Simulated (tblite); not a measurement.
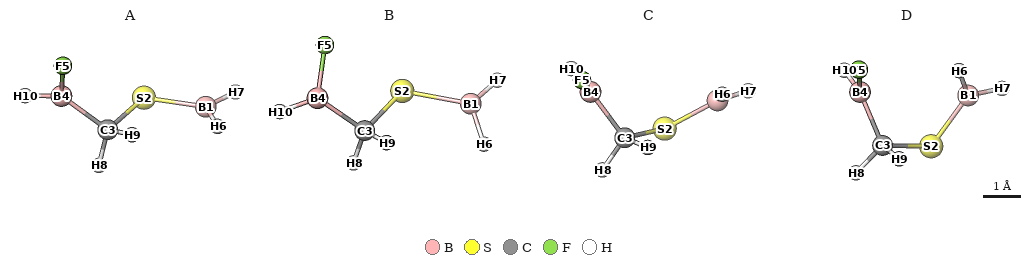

4 geometries from one relaxation of CH$_{5}$B$_{2}$FS, in shuffled order. The picture is a ball-and-stick view, seen at a tilt.

The calculation used GFN2-xTB geometry optimisation, gas phase in tblite 0.8.0. 

Order the frames from highest to lowest energy.

B, A, C, D. They are steps 0, 56, 97, 141, at +1.323 eV, +0.106 eV, +0.042 eV relative to the last. Over 141 geometry steps the energy falls by 1.323 eV. The largest move after the best rigid fit is that of H6, 2.36 Å. By element the largest moves are H 2.36 Å, S 1.55 Å, F 1.13 Å, B 0.76 Å, C 0.40 Å. Some distances before and after: B1–S2 1.908 → 1.744 Å, B4–F5 1.454 → 1.313 Å, C3–B4 1.607 → 1.576 Å, S2–C3 1.822 → 1.850 Å. Bond angles that change, for instance: C3–B4–H10 114.7° → 123.5°, B1–S2–C3 110.7° → 104.3°, H6–B1–H7 116.6° → 122.9°. Among other motions, groups turn about S2–C3 by about 95°.

Timing: the GFN2-xTB geometry optimisation behind this (10 atoms in its input) needed 0.56 s on one thread of Arm Neoverse V1, with a peak memory of 0.18 GiB. The host was shared with other jobs, which can slow a run.
